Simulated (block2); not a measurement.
# CH2S (methanethial): a chain of runs

We compute the energy (singlet CH2S, DMRG-CASCI(13 orbitals)/def2-TZVP), then a single-point energy (triplet CH2S, DMRG-CASCI(13 orbitals)/def2-TZVP), then a single-point energy (singlet CH2S, DMRG-CASCI(13 orbitals)/def2-TZVP) of CH2S. 

The results are computed with block2 0.5.4.

### Step 1. Starting point

CH2S has 4 atoms, charge 0, and is taken as a singlet. As SMILES, `C=S`. The shape is that of a GFN2-xTB optimisation.

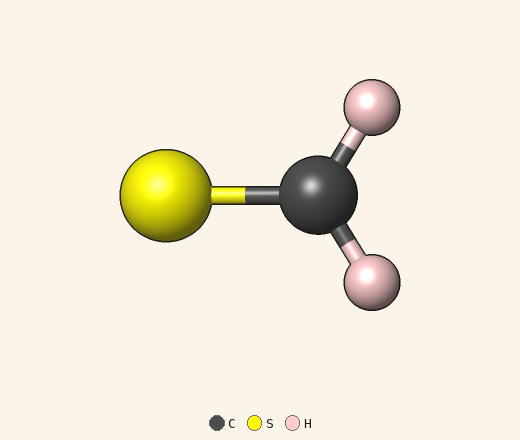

The structure, seen from a chosen angle (carbon dark grey, sulfur yellow, hydrogen pink).

### Step 2. A single-point energy at DMRG-CASCI(13 orbitals)/def2-TZVP (start occupation bias 0.3) (run 1)

File block2_dmrg.py:

```python
import numpy as np
from pyscf import gto, mcscf, mp, scf
from pyblock2._pyscf.ao2mo import integrals as itg
from pyblock2.driver.core import DMRGDriver, SymmetryTypes

mol = gto.M(atom="""
C     -0.103460    -0.036520    -0.043170
S      1.306350     0.455340     0.546390
H     -0.966820    -0.175180     0.594040
H     -0.236060    -0.243640    -1.097260
""", basis="def2-tzvp", spin=0, verbose=3, max_memory=2000)
print("basis functions = %d" % (mol.nao))
mf = scf.RHF(mol)
mf.conv_tol = 1e-10
mf.max_cycle = 200
mf.kernel()
if not mf.converged:
    mf = mf.newton().run(mf.mo_coeff, mf.mo_occ)
print("SCF energy = %.10f" % (mf.e_tot))
occ_no, mo = mcscf.addons.make_natural_orbitals(mp.MP2(mf, frozen=6).run())
mf.mo_coeff = mo
ncas, n_elec, spin, ecore, h1e, g2e, orb_sym = itg.get_rhf_integrals(mf, ncore=6, ncas=13, pg_symm=False, g2e_symm=1)
dmrg = DMRGDriver(scratch="./tmp", symm_type=SymmetryTypes.SU2, stack_mem=1500 << 20, n_threads=1)
idx = dmrg.orbital_reordering(h1e, g2e, method="fiedler")
print("orbital order:", idx.tolist())
h1e = h1e[np.ix_(idx, idx)]
g2e = g2e[np.ix_(idx, idx, idx, idx)]
orb_sym = np.array(orb_sym)[idx]
dmrg.initialize_system(n_sites=ncas, n_elec=n_elec, spin=spin, orb_sym=orb_sym)
mpo = dmrg.get_qc_mpo(h1e=h1e, g2e=g2e, ecore=ecore, iprint=1)
occs = np.array([1.7] * 6 + [0.3] * 7)[idx]
psi = dmrg.get_random_mps(tag="GS", bond_dim=75, nroots=1, occs=occs)
bond_dims = [75] * 2 + [100] * 4
noises = [0.0001] * 2 + [1e-05] * 4 + [0]
thrds = [1e-07] * 6
e = dmrg.dmrg(mpo, psi, n_sweeps=12, tol=1e-06, bond_dims=bond_dims, noises=noises, thrds=thrds, iprint=1)
ms, dws, es = dmrg.get_dmrg_results()
print("discarded weight = %.3e" % (dws[-1]))
print("E(final) = %.10f" % (e))
dm1 = dmrg.get_1pdm(psi)
print("natural occupations =", np.round(np.linalg.eigvalsh(dm1)[::-1], 5).tolist())
c_act = mf.mo_coeff[:, 6:19][:, idx]
dm_ao = c_act @ dm1 @ c_act.T + 2 * mf.mo_coeff[:, :6] @ mf.mo_coeff[:, :6].T
print("dipole / D =", np.round(scf.hf.dip_moment(mol, dm_ao, verbose=0), 4).tolist())
print("max block entropy = %.4f" % (max(dmrg.get_bipartite_entanglement(psi))))
csf, coef = dmrg.get_csf_coefficients(psi, cutoff=0.1, iprint=1)
print("c0^2 = %.4f" % (np.max(np.abs(coef)) ** 2))
```

On the command line:

```
$ python block2_dmrg.py
```

Log:

```text
basis functions = 80
converged SCF energy = -436.55213531168
SCF energy = -436.5521353117
E(RMP2) = -436.878216784201  E_corr = -0.326081472521042
E(SCS-RMP2) = -436.878165160793  E_corr = -0.326029849113366
orbital order: [9, 5, 6, 3, 7, 4, 0, 10, 1, 8, 12, 2, 11]
integral symmetrize error =  0.0
integral cutoff error =  0.0
mpo terms =      16701

Build MPO | Nsites =    13 | Nterms =      16701 | Algorithm = FastBIP | Cutoff = 1.00e-20
 Site =     0 /    13 .. Mmpo =    14 DW = 0.00e+00 NNZ =       14 SPT = 0.0000 Tmvc = 0.001 T = 0.003
 Site =     1 /    13 .. Mmpo =    48 DW = 0.00e+00 NNZ =      232 SPT = 0.6548 Tmvc = 0.001 T = 0.004
 Site =     2 /    13 .. Mmpo =    70 DW = 0.00e+00 NNZ =      469 SPT = 0.8604 Tmvc = 0.001 T = 0.004
 Site =     3 /    13 .. Mmpo =   100 DW = 0.00e+00 NNZ =      801 SPT = 0.8856 Tmvc = 0.001 T = 0.005
 Site =     4 /    13 .. Mmpo =   138 DW = 0.00e+00 NNZ =     1174 SPT = 0.9149 Tmvc = 0.001 T = 0.006
 Site =     5 /    13 .. Mmpo =   184 DW = 0.00e+00 NNZ =     1545 SPT = 0.9392 Tmvc = 0.001 T = 0.006
 Site =     6 /    13 .. Mmpo =   184 DW = 0.00e+00 NNZ =     7507 SPT = 0.7783 Tmvc = 0.001 T = 0.011
 Site =     7 /    13 .. Mmpo =   138 DW = 0.00e+00 NNZ =     1549 SPT = 0.9390 Tmvc = 0.001 T = 0.004
 Site =     8 /    13 .. Mmpo =   100 DW = 0.00e+00 NNZ =     1173 SPT = 0.9150 Tmvc = 0.000 T = 0.003
 Site =     9 /    13 .. Mmpo =    70 DW = 0.00e+00 NNZ =      803 SPT = 0.8853 Tmvc = 0.000 T = 0.002
 Site =    10 /    13 .. Mmpo =    48 DW = 0.00e+00 NNZ =      468 SPT = 0.8607 Tmvc = 0.000 T = 0.001
 Site =    11 /    13 .. Mmpo =    14 DW = 0.00e+00 NNZ =      233 SPT = 0.6533 Tmvc = 0.000 T = 0.001
 Site =    12 /    13 .. Mmpo =     1 DW = 0.00e+00 NNZ =       14 SPT = 0.0000 Tmvc = 0.000 T = 0.000
Ttotal =      0.048 Tmvc-total = 0.010 MPO bond dimension =   184 MaxDW = 0.00e+00
NNZ =        15982 SIZE =       134332 SPT = 0.8810

Rank =     0 Ttotal =      0.049 MPO method = FastBipartite bond dimension =     184 NNZ =        15982 SIZE =       134332 SPT = 0.8810

Sweep =    0 | Direction =  forward | Bond dimension =   75 | Noise =  1.00e-04 | Dav threshold =  1.00e-07
Time elapsed =      2.453 | E =    -436.6974379998 | DW = 2.85868e-06

Sweep =    1 | Direction = backward | Bond dimension =   75 | Noise =  1.00e-04 | Dav threshold =  1.00e-07
Time elapsed =      4.064 | E =    -436.7071528160 | DE = -9.71e-03 | DW = 2.80424e-05

Sweep =    2 | Direction =  forward | Bond dimension =  100 | Noise =  1.00e-05 | Dav threshold =  1.00e-07
Time elapsed =      5.937 | E =    -436.7084470684 | DE = -1.29e-03 | DW = 1.28641e-05

Sweep =    3 | Direction = backward | Bond dimension =  100 | Noise =  1.00e-05 | Dav threshold =  1.00e-07
Time elapsed =      8.097 | E =    -436.7086182561 | DE = -1.71e-04 | DW = 1.92535e-05

Sweep =    4 | Direction =  forward | Bond dimension =  100 | Noise =  1.00e-05 | Dav threshold =  1.00e-07
Time elapsed =     10.232 | E =    -436.7086516554 | DE = -3.34e-05 | DW = 2.33016e-05

Sweep =    5 | Direction = backward | Bond dimension =  100 | Noise =  1.00e-05 | Dav threshold =  1.00e-07
Time elapsed =     12.321 | E =    -436.7086545374 | DE = -2.88e-06 | DW = 2.14794e-05

Sweep =    6 | Direction =  forward | Bond dimension =  100 | Noise =  0.00e+00 | Dav threshold =  1.00e-07
Time elapsed =     14.306 | E =    -436.7086714562 | DE = -1.69e-05 | DW = 2.19180e-05

Sweep =    7 | Direction = backward | Bond dimension =  100 | Noise =  0.00e+00 | Dav threshold =  1.00e-07
Time elapsed =     16.256 | E =    -436.7086718502 | DE = -3.94e-07 | DW = 2.19548e-05

discarded weight = 2.195e-05
E(final) = -436.7086718502
natural occupations = [1.99037, 1.98136, 1.97823, 1.96277, 1.96142, 1.91675, 0.08245, 0.03382, 0.02391, 0.01925, 0.01871, 0.01688, 0.01407]
dipole / D = [-1.6848, -0.5865, -0.7045]
max block entropy = 0.3628
DTRIE T =      0.001
Number of CSF =          2 (cutoff =       0.1)
Sum of weights of included CSF =    0.922790540053299

CSF          0 0202022020020  =    0.948225051002316
CSF          1 0022022020020  =   -0.153817400527231
c0^2 = 0.8991
```

It took 19 s on 1 thread of Arm Neoverse V1, shared host; peak memory 0.33 GiB.

### Step 3. The triplet: the energy at DMRG-CASCI(13 orbitals)/def2-TZVP (start occupation bias 0.2) (run 3)

File job.py:

```python
import numpy as np
from pyscf import gto, mcscf, mp, scf
from pyblock2._pyscf.ao2mo import integrals as itg
from pyblock2.driver.core import DMRGDriver, SymmetryTypes

geom = """
C     -0.103460    -0.036520    -0.043170
S      1.306350     0.455340     0.546390
H     -0.966820    -0.175180     0.594040
H     -0.236060    -0.243640    -1.097260
"""
mol = gto.M(
    atom=geom,
    basis="def2-tzvp",
    spin=2,
    verbose=4,
    max_memory=2000,
)
print("nao: %d" % (mol.nao))
mf = scf.ROHF(mol)
mf.conv_tol = 1e-10
mf.max_cycle = 200
mf.kernel()
if not mf.converged:
    mf = mf.newton().run(mf.mo_coeff, mf.mo_occ)
print("E(SCF): %.10f" % (mf.e_tot))
# rotate to MP2 natural orbitals
occ_no, mo = mcscf.addons.make_natural_orbitals(mp.MP2(mf.to_uhf(), frozen=6).run())
mf.mo_coeff = mo
ncas, n_elec, spin, ecore, h1e, g2e, orb_sym = itg.get_rhf_integrals(mf, ncore=6, ncas=13, pg_symm=False, g2e_symm=1)
driver = DMRGDriver(scratch="./tmp", symm_type=SymmetryTypes.SU2, stack_mem=1500 << 20, n_threads=1)
# orbital ordering
idx = driver.orbital_reordering(h1e, g2e, method="gaopt")
print("orbital order:", idx.tolist())
h1e = h1e[np.ix_(idx, idx)]
g2e = g2e[np.ix_(idx, idx, idx, idx)]
orb_sym = np.array(orb_sym)[idx]
driver.initialize_system(n_sites=ncas, n_elec=n_elec, spin=spin, orb_sym=orb_sym)
mpo = driver.get_qc_mpo(h1e=h1e, g2e=g2e, ecore=ecore, iprint=0)
occs = np.array([1.8] * 5 + [1.0] * 2 + [0.2] * 6)[idx]
ket = driver.get_random_mps(tag="GS", bond_dim=50, nroots=1, occs=occs)
bond_dims = [50] * 4 + [75] * 4 + [100] * 2
noises = [0.0001] * 4 + [0.0001] * 4 + [1e-05] * 2 + [0]
thrds = [1e-08] * 10
e = driver.dmrg(mpo, ket, n_sweeps=16, tol=1e-06, bond_dims=bond_dims, noises=noises, thrds=thrds, iprint=1)
ms, dws, es = driver.get_dmrg_results()
print("discarded weight: %.3e" % (dws[-1]))
print(f"E(final): {e:.10f}")
dm1 = driver.get_1pdm(ket)
print("natural occupations:", np.round(np.linalg.eigvalsh(dm1)[::-1], 5).tolist())
c_act = mf.mo_coeff[:, 6:19][:, idx]
dm_ao = c_act @ dm1 @ c_act.T + 2 * mf.mo_coeff[:, :6] @ mf.mo_coeff[:, :6].T
print("dipole / D:", np.round(scf.hf.dip_moment(mol, dm_ao, verbose=0), 4).tolist())
print(f"largest bipartite entropy: {max(driver.get_bipartite_entanglement(ket)):.4f}")
# exact diagonalisation in the same space
ci = mcscf.CASCI(mf, 13, (7, 5))
ci.fix_spin_(ss=2)
ci.fcisolver.conv_tol = 1e-10
ci.fcisolver.max_cycle = 200
ci.kernel()
print(f"FCI energy: {ci.e_tot:.10f}")
```

On the command line:

```
$ python job.py
```

Log:

```text
[INPUT] verbose = 4
[INPUT] num. atoms = 4
[INPUT] num. electrons = 24
[INPUT] charge = 0
[INPUT] spin (= nelec alpha-beta = 2S) = 2
[INPUT] symmetry False subgroup None
[INPUT] Mole.unit = angstrom
[INPUT] Symbol           X                Y                Z      unit          X                Y                Z       unit  Magmom
[INPUT]  1 C     -0.103460000000  -0.036520000000  -0.043170000000 AA   -0.195511064848  -0.069012798069  -0.081579476797 Bohr   0.0
[INPUT]  2 S      1.306350000000   0.455340000000   0.546390000000 AA    2.468643722826   0.860467893559   1.032527457201 Bohr   0.0
[INPUT]  3 H     -0.966820000000  -0.175180000000   0.594040000000 AA   -1.827025011752  -0.331042222501   1.122572907037 Bohr   0.0
[INPUT]  4 H     -0.236060000000  -0.243640000000  -1.097260000000 AA   -0.446088748965  -0.460412872989  -2.073520887440 Bohr   0.0

nuclear repulsion = 44.9764137530826
number of shells = 32
number of NR pGTOs = 125
number of NR cGTOs = 80
basis = def2-tzvp
ecp = {}
CPU time:         0.51
nao: 80

[... 43 lines left out ...]
converged SCF energy = -436.504021838036
[... 54 lines left out ...]
Sweep =   14 | Direction =  forward | Bond dimension =  100 | Noise =  0.00e+00 | Dav threshold =  1.00e-07
Time elapsed =     26.336 | E =    -436.6232189707 | DE = -1.57e-06 | DW = 4.71819e-05

Sweep =   15 | Direction = backward | Bond dimension =  100 | Noise =  0.00e+00 | Dav threshold =  1.00e-07
Time elapsed =     28.569 | E =    -436.6232191918 | DE = -2.21e-07 | DW = 4.71442e-05

discarded weight: 4.714e-05
E(final): -436.6232191918
natural occupations: [1.98826, 1.98005, 1.98, 1.96562, 1.95846, 1.00632, 1.00248, 0.03052, 0.01905, 0.01871, 0.01782, 0.01707, 0.01565]
dipole / D: [-0.6524, -0.2257, -0.2729]
largest bipartite entropy: 0.3695

******** <class 'pyscf.mcscf.casci.CASCI'> ********
CAS (7e+5e, 13o), ncore = 6, nvir = 61
natorb = False
canonicalization = True
sorting_mo_energy = False
max_memory 2000 MB (current use 326 MB)
******** <class 'pyscf.fci.addons.SpinPenaltyFCISolver'> ********
max. cycles = 200
conv_tol = 1e-10
davidson only = True
linear dependence = 1e-12
level shift = 0.001
max iter space = 12
max_memory 2000 MB
nroots = 1
pspace_size = 400
spin = None
Density matrix diagonal elements [1.98781684 1.97926184 1.97778266 1.95405941 1.9652019  1.01004743
 1.00425649 0.03093114 0.01954262 0.01827658 0.01923483 0.01737249
 0.01621578]
CASCI converged
CASCI E = -436.623896125384  E(CI) = -31.5211917545828  S^2 = 2.0000000
FCI energy: -436.6238961254
```

Wall time 1.7 min (1 thread of Arm Neoverse V1, shared host); peak memory 0.77 GiB.

### Step 4. The distorted shape: a single-point energy at DMRG-CASCI(13 orbitals)/def2-TZVP (reverse schedule (90, 75, 60, 45), start occupation bias 0.3) (run 4)

File mol.xyz:

```xyz
4
CH2S
C     -0.083565    -0.005444     0.114984
S      1.326245     0.486416     0.704544
H     -0.946925    -0.144104     0.752194
H     -0.236060    -0.243640    -1.097260
```

File run_dmrg.py:

```python
import numpy as np
from pyscf import gto, mcscf, mp, scf
from pyblock2._pyscf.ao2mo import integrals as itg
from pyblock2.driver.core import DMRGDriver, SymmetryTypes
from scipy.stats import linregress

mol = gto.M(atom="mol.xyz", basis="def2-tzvp", verbose=4, max_memory=2000)
print("nao                      = %d" % (mol.nao))
mf = scf.RHF(mol)
mf.conv_tol = 1e-10
mf.max_cycle = 200
mf.kernel()
if not mf.converged:
    mf = mf.newton().run(mf.mo_coeff, mf.mo_occ)
print(f"reference energy         = {mf.e_tot:.10f}")
# rotate to MP2 natural orbitals
occ_no, mo = mcscf.addons.make_natural_orbitals(mp.MP2(mf, frozen=6).run())
mf.mo_coeff = mo
ncas, n_elec, spin, ecore, h1e, g2e, orb_sym = itg.get_rhf_integrals(mf, ncore=6, ncas=13, pg_symm=False, g2e_symm=1)
driver = DMRGDriver(scratch="./tmp", symm_type=SymmetryTypes.SU2, stack_mem=1500 << 20, n_threads=1)
# order the orbitals along the chain
idx = driver.orbital_reordering(h1e, g2e, method="gaopt")
print("orbital order:", idx.tolist())
h1e = h1e[np.ix_(idx, idx)]
g2e = g2e[np.ix_(idx, idx, idx, idx)]
orb_sym = np.array(orb_sym)[idx]
driver.initialize_system(n_sites=ncas, n_elec=n_elec, spin=spin, orb_sym=orb_sym)
mpo = driver.get_qc_mpo(h1e=h1e, g2e=g2e, ecore=ecore, iprint=1)
occs = np.array([1.7] * 6 + [0.3] * 7)[idx]
ket = driver.get_random_mps(tag="GS", bond_dim=12, nroots=1, occs=occs)
bond_dims = [12] * 2 + [25] * 4 + [50] * 3 + [100] * 3
noises = [0.001] * 2 + [0.0001] * 4 + [0.0001] * 3 + [1e-05] * 3 + [0]
thrds = [1e-09] * 12
e = driver.dmrg(mpo, ket, n_sweeps=18, tol=1e-07, bond_dims=bond_dims, noises=noises, thrds=thrds, iprint=1)
ms, dws, es = driver.get_dmrg_results()
print("DW                       = %.3e" % (dws[-1]))
print(f"total energy             = {e:.10f}")
dm1 = driver.get_1pdm(ket)
print("NOONs                    =", np.round(np.linalg.eigvalsh(dm1)[::-1], 5).tolist())
c_act = mf.mo_coeff[:, 6:19][:, idx]
dm_ao = c_act @ dm1 @ c_act.T + 2 * mf.mo_coeff[:, :6] @ mf.mo_coeff[:, :6].T
print("dipole / D               =", np.round(scf.hf.dip_moment(mol, dm_ao, verbose=0), 4).tolist())
print(f"max block entropy        = {max(driver.get_bipartite_entanglement(ket)):.4f}")
# extrapolation to zero discarded weight
ket = driver.adjust_mps(ket, dot=2)[0]
back = [90, 75, 60, 45]
driver.dmrg(mpo, ket, n_sweeps=4 * len(back), tol=0, bond_dims=[m for m in back for _ in range(4)], noises=[0] * (4 * len(back)), thrds=[1e-9] * (4 * len(back)), iprint=1)
ms, dws, es = driver.get_dmrg_results()
ms, dws, es = ms[3::4], dws[3::4], np.array(es)[3::4, 0]
fit = linregress(dws, es)
print("M values                 =", np.round(ms, 1).tolist())
print("DW(M)                    =", np.round(dws, 12).tolist())
print("E(M)                     =", np.round(es, 9).tolist())
print(f"extrapolated energy      = {fit.intercept:.8f}")
print("error estimate           = %.3e" % (abs(fit.intercept - es.min()) / 5))
```

On the command line:

```
$ python run_dmrg.py
```

Log:

```text
[INPUT] verbose = 4
[INPUT] num. atoms = 4
[INPUT] num. electrons = 24
[INPUT] charge = 0
[INPUT] spin (= nelec alpha-beta = 2S) = 0
[INPUT] symmetry False subgroup None
[INPUT] Mole.unit = angstrom
[INPUT] Symbol           X                Y                Z      unit          X                Y                Z       unit  Magmom
[INPUT]  1 C     -0.083565000000  -0.005444000000   0.114984000000 AA   -0.157914963599  -0.010287669022   0.217288268707 Bohr   0.0
[INPUT]  2 S      1.326245000000   0.486416000000   0.704544000000 AA    2.506239824074   0.919193022606   1.331395202706 Bohr   0.0
[INPUT]  3 H     -0.946925000000  -0.144104000000   0.752194000000 AA   -1.789428910504  -0.272317093454   1.421440652541 Bohr   0.0
[INPUT]  4 H     -0.236060000000  -0.243640000000  -1.097260000000 AA   -0.446088748965  -0.460412872989  -2.073520887440 Bohr   0.0

nuclear repulsion = 44.3804777095665
number of shells = 32
number of NR pGTOs = 125
number of NR cGTOs = 80
basis = def2-tzvp
ecp = {}
CPU time:         0.94
nao                      = 80

[... 43 lines left out ...]
converged SCF energy = -436.537942129776
reference energy         = -436.5379421298
[... 10 lines left out ...]
integral symmetrize error =  0.0
integral cutoff error =  0.0
[... 70 lines left out ...]
total energy             = -436.7001346131
[... 1 line left out ...]
dipole / D               = [-1.6064, -0.5507, -0.6199]
[... 32 lines left out ...]
Sweep =   10 | Direction =  forward | Bond dimension =   60 | Noise =  0.00e+00 | Dav threshold =  1.00e-09
Time elapsed =     18.149 | E =    -436.6994070430 | DE = 2.02e-05 | DW = 9.94392e-05

Sweep =   11 | Direction = backward | Bond dimension =   60 | Noise =  0.00e+00 | Dav threshold =  1.00e-09
Time elapsed =     19.179 | E =    -436.6994060135 | DE = 1.03e-06 | DW = 9.82446e-05

Sweep =   12 | Direction =  forward | Bond dimension =   45 | Noise =  0.00e+00 | Dav threshold =  1.00e-09
Time elapsed =     20.011 | E =    -436.6991632213 | DE = 2.43e-04 | DW = 2.02808e-04

Sweep =   13 | Direction = backward | Bond dimension =   45 | Noise =  0.00e+00 | Dav threshold =  1.00e-09
Time elapsed =     20.694 | E =    -436.6987425398 | DE = 4.21e-04 | DW = 1.80499e-04

Sweep =   14 | Direction =  forward | Bond dimension =   45 | Noise =  0.00e+00 | Dav threshold =  1.00e-09
Time elapsed =     21.385 | E =    -436.6987075932 | DE = 3.49e-05 | DW = 1.52026e-04

Sweep =   15 | Direction = backward | Bond dimension =   45 | Noise =  0.00e+00 | Dav threshold =  1.00e-09
Time elapsed =     22.059 | E =    -436.6987075967 | DE = -3.47e-09 | DW = 1.51704e-04

M values                 = [90, 75, 60, 45]
DW(M)                    = [6.2503817e-05, 7.9713888e-05, 9.8244643e-05, 0.000151704278]
E(M)                     = [-436.700030079, -436.699797179, -436.699406013, -436.698707597]
extrapolated energy      = -436.70094813
error estimate           = 1.836e-04
```

Run time: 50 s. Hardware: 1 thread of Arm Neoverse V1, shared host; peak memory 0.35 GiB.

### Step 5. What came out

| quantity | value |
| --- | --- |
| run 1, DMRG-CASCI(13 orbitals)/def2-TZVP: total energy | -436.70867 Eh |
| run 1, DMRG-CASCI(13 orbitals)/def2-TZVP: dipole moment (of the density that the program reports) | 1.92 D |
| triplet: total energy | -436.62322 Eh |
| triplet: dipole moment (of the density that the program reports) | 0.74 D |
| distorted shape: total energy | -436.70013 Eh |
| distorted shape: dipole moment (of the density that the program reports) | 1.81 D |
